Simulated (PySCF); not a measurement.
**C7H9FO (SMILES C=CC1(C(=O)F)CCC1): density, localisation and related maps**

Input

```
{"job": {"kind": "nmr", "xc": "PBE0", "basis": "pcSseg-1"}, "charge": 0, "multiplicity": 1}
C      2.417001    -0.053373    -0.429978
C      1.230259     0.241337    -0.927215
C     -0.032726     0.301895    -0.110452
C     -0.103585     1.698841     0.420767
O     -0.770746     2.609274     0.076047
F      0.791072     1.880391     1.439056
C     -1.336536    -0.143266    -0.798021
C     -1.644052    -1.052964     0.401687
C     -0.247138    -0.776768     0.976766
H      2.559529    -0.272521     0.615063
H      3.296138    -0.083345    -1.049930
H      1.102075     0.481715    -1.974064
H     -2.047025     0.659443    -0.983307
H     -1.157421    -0.687122    -1.722629
H     -2.447613    -0.674120     1.028735
H     -1.845832    -2.092661     0.156713
H     -0.213464    -0.418689     2.003376
H      0.441305    -1.611749     0.865729
```

Command:

```sh
OMP_NUM_THREADS=1 python probes_run.py task.json out
```

Geometry: GFN2-xTB.

These are results of PBE0/pcSseg-1, SCF density, gas phase, non-relativistic in PySCF 2.14.0, not measurements.

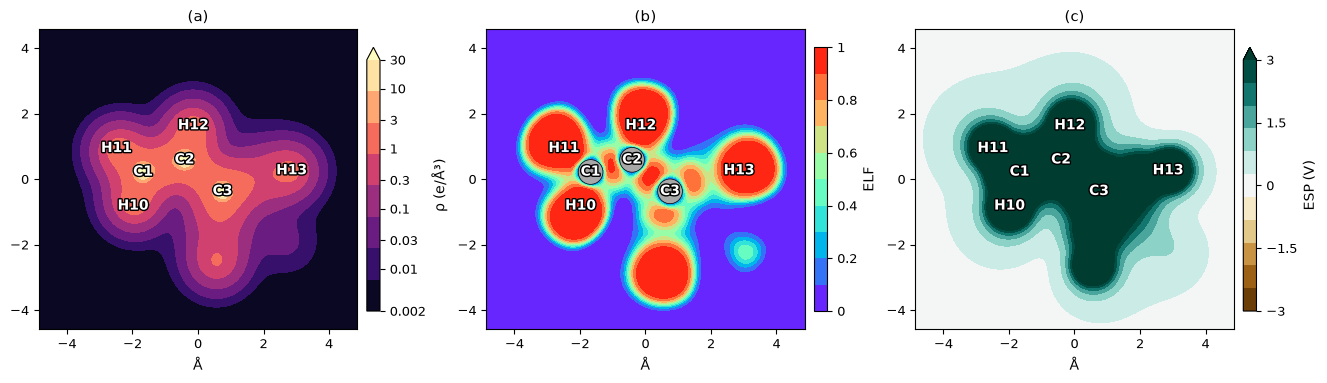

Figure 1. (a) electron density; (b) electron localisation function; (c) electrostatic potential on the plane of atoms C3, C2 and H12. Grey discs cover the atomic cores in the ELF map.

What does the map show?

Answer. The plane passes through C and H nuclei. C–C (1.32 Å): ρ is about 2.3 e/Å³ halfway; the ELF peaks at about 0.95 between the atoms; a short, multiple covalent bond. C–H (1.08 Å): ρ at the midpoint is about 2 e/Å³; the ELF climbs to about 1 towards the hydrogen, as it does in any bond to H (an ordinary covalent bond to hydrogen). C–C (1.51 Å): the density is about 1.7 e/Å³ at the midpoint; the ELF peaks at about 0.95 between the atoms (a covalent bond). The potential has no marked negative region in this plane.

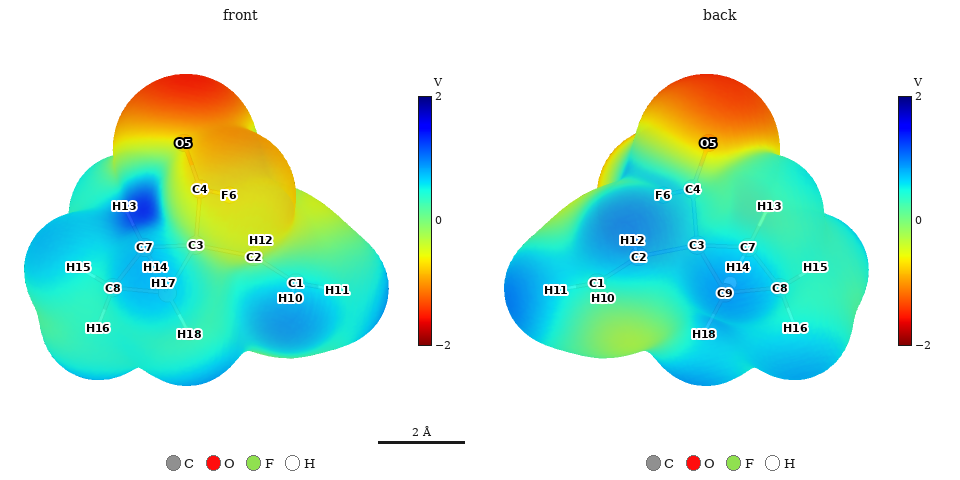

Figure 2. The electrostatic potential painted on the density surface at 0.002 e/bohr³, seen from the front and from behind; red is negative and blue positive.

Where is the surface potential most negative and most positive?

Answer. The most negative region (about −1.5 V) lies over O5, the most positive (about +1.2 V) over the π face of C4. O5 is a likely acceptor of a hydrogen bond.

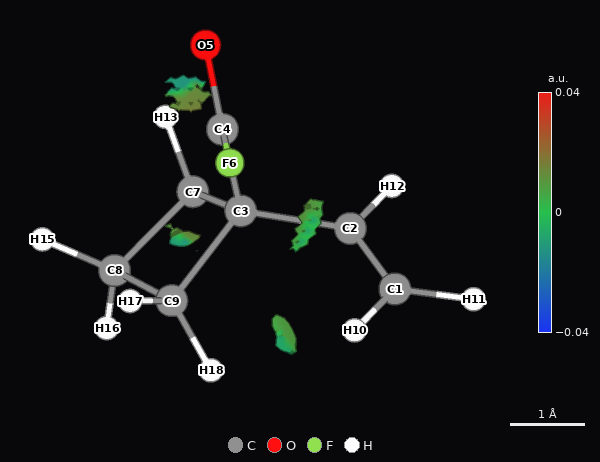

Figure 3. Non-covalent interaction (NCI) plot: the surface where the reduced density gradient is 0.5, for densities under 0.05 a.u., coloured by sign(λ₂)ρ; seen at a tilt.

What holds or crowds the atoms apart from the covalent bonds?

Answer.
- Between H13 and C7 on one side and O5 and C4 on the other: a weak contact, attractive (blue-green) on one side and crowded (olive to red) on the other
- Between H18 and C9 on one side and C1 and H10 on the other: a weak contact (green)
- Between C1 and C2 on one side and F6 and C4 on the other: a weak contact (green)
- Near H17, F6 and C9: mostly steric crowding (olive to red)

Timing: the PBE0/pcSseg-1 NMR shielding run behind this (18 atoms in its input) needed 38 s of wall time on one thread of Arm Neoverse V1, with a peak memory of 0.87 GiB. The host was shared, so the time is rough.
